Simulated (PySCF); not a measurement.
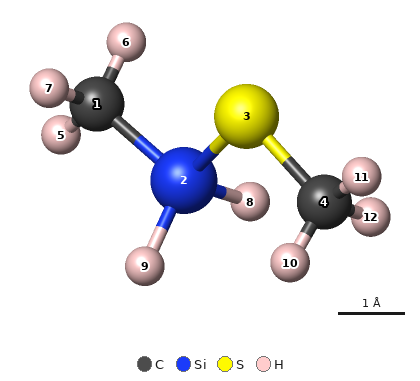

The structure (ball-and-stick view, seen at a tilt; atoms are numbered from 1 in the order of the input). Bond lengths as drawn: C–H 1.10 Å, C–S 1.82 Å, C–Si 1.87 Å, H–Si 1.50 Å and S–Si 2.14 Å.

**Run report: C$_{2}$H$_{8}$SSi, core-level calculation**

The run: core-level calculation of C$_{2}$H$_{8}$SSi, SMILES C[SiH2]SC. Method and program: delta-SCF UKS SCAN, def2-TZVP on the ionised atom, pcseg-1 elsewhere, spin-free X2C (PySCF 2.14.0).

Figures and captions count atoms from 1; the log counts them from 0 in places.

### Output
```
ground state, core basis on atom 0 (C), 121 functions
  cycle   1  E = -770.17812800  |g| = 4.52e-01
  cycle   2  E = -770.13806301  |g| = 5.85e-01
  cycle   3  E = -770.23488502  |g| = 3.91e-02
  cycle   4  E = -770.23536383  |g| = 1.45e-02
  cycle   5  E = -770.23542296  |g| = 5.52e-03
  cycle   6  E = -770.23543410  |g| = 1.71e-03
  cycle   7  E = -770.23543493  |g| = 7.50e-04
  cycle   8  E = -770.23543471  |g| = 1.08e-04
  E(ground) = -770.28549027 Eh
hole in C 1s of atom 0
  cycle   1  E = -758.99864690  |g| = 1.46e+00
  cycle   2  E = -758.31318144  |g| = 1.64e+00
[... 8 cycles left out ...]
  E(ion) = -759.59843332 Eh   <S^2> = 0.7654   hole on atom = 1.000   binding energy = 290.810 eV
ground state, core basis on atom 1 (Si), 123 functions
[... 5 cycles left out ...]
  E(ground) = -770.27368928 Eh
hole in Si 1s of atom 1
[... 10 cycles left out ...]
  E(ion) = -702.27122967 Eh   <S^2> = 0.7524   hole on atom = 1.000   binding energy = 1850.441 eV
hole in Si 2p of atom 1
[... 9 cycles left out ...]
  E(ion) = -766.33225705 Eh   <S^2> = 0.7522   hole on atom = 1.003   binding energy = 107.252 eV
  2p3/2 = 107.018 eV   2p1/2 = 107.629 eV
ground state, core basis on atom 2 (S), 123 functions
[... 6 cycles left out ...]
  E(ground) = -770.29078217 Eh
hole in S 1s of atom 2
[... 9 cycles left out ...]
  E(ion) = -679.12825568 Eh   <S^2> = 0.7513   hole on atom = 1.000   binding energy = 2480.659 eV
hole in S 2p of atom 2
[... 10 cycles left out ...]
  E(ion) = -764.06483475 Eh   <S^2> = 0.7534   hole on atom = 1.001   binding energy = 169.417 eV
  2p3/2 = 169.179 eV   2p1/2 = 170.402 eV
ground state, core basis on atom 3 (C), 121 functions
[... 5 cycles left out ...]
  E(ground) = -770.28608297 Eh
hole in C 1s of atom 3
  cycle   1  E = -758.95864435  |g| = 1.46e+00
  cycle   2  E = -758.00175212  |g| = 1.80e+00
  cycle   3  E = -759.39230913  |g| = 4.75e-01
  cycle   4  E = -759.49239724  |g| = 1.87e-01
  cycle   5  E = -759.51282922  |g| = 5.59e-02
  cycle   6  E = -759.51439391  |g| = 1.36e-02
  cycle   7  E = -759.51451374  |g| = 4.07e-03
  cycle   8  E = -759.51453451  |g| = 2.12e-03
  cycle   9  E = -759.51453803  |g| = 9.28e-04
  cycle  10  E = -759.51453840  |g| = 3.12e-04
  E(ion) = -759.56495194 Eh   <S^2> = 0.7729   hole on atom = 1.000   binding energy = 291.737 eV
```

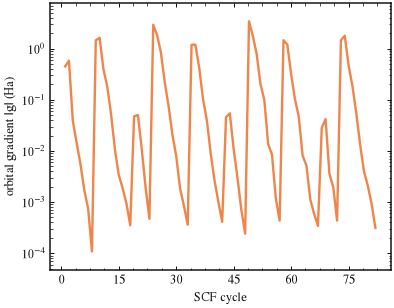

Convergence of the self-consistent field: orbital gradient |g| against the SCF cycle. All cycles printed in the log are drawn one after another.

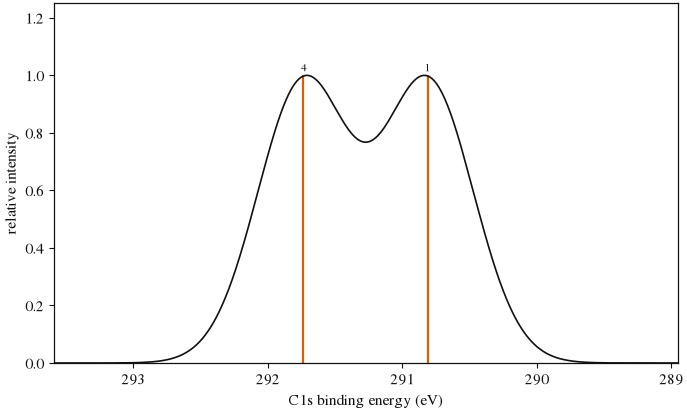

C1s binding energies by ΔSCF of the atoms computed, labelled by atom number, with a Gaussian envelope of 0.8 eV full width. They run from 290.81 eV (atom 1) to 291.74 eV (atom 4).

The run was set up as follows.

### Input file
```
{"job": {"kind": "xps", "basis": "def2-TZVP"}, "charge": 0, "multiplicity": 1}
C     -2.170328     0.192049    -0.112414
Si    -0.400779    -0.407467    -0.233715
S      0.845990     1.083221     0.673125
C      2.470896     0.281467     0.486023
H     -2.860218    -0.553890    -0.536145
H     -2.301406     1.135556    -0.663133
H     -2.448395     0.361640     0.938807
H     -0.000094    -0.621152    -1.661607
H     -0.221486    -1.716975     0.472129
H      2.511792    -0.673553     1.029297
H      3.215308     0.964079     0.918342
H      2.718979     0.116339    -0.572458
```

The first line tells a small driver script what to run in PySCF; the rest is the geometry in Å.

Command:
```bash
OMP_NUM_THREADS=1 python <driver script> task.json out
```

### Summary

| quantity | value |
| --- | --- |
| outcome | converged |
| hardware | 1 CPU thread, shared host |
| wall time | 43 s |
| peak memory | 0.47 GiB |

Hardware used: one thread of Arm Neoverse N1. The machine was shared with other jobs.
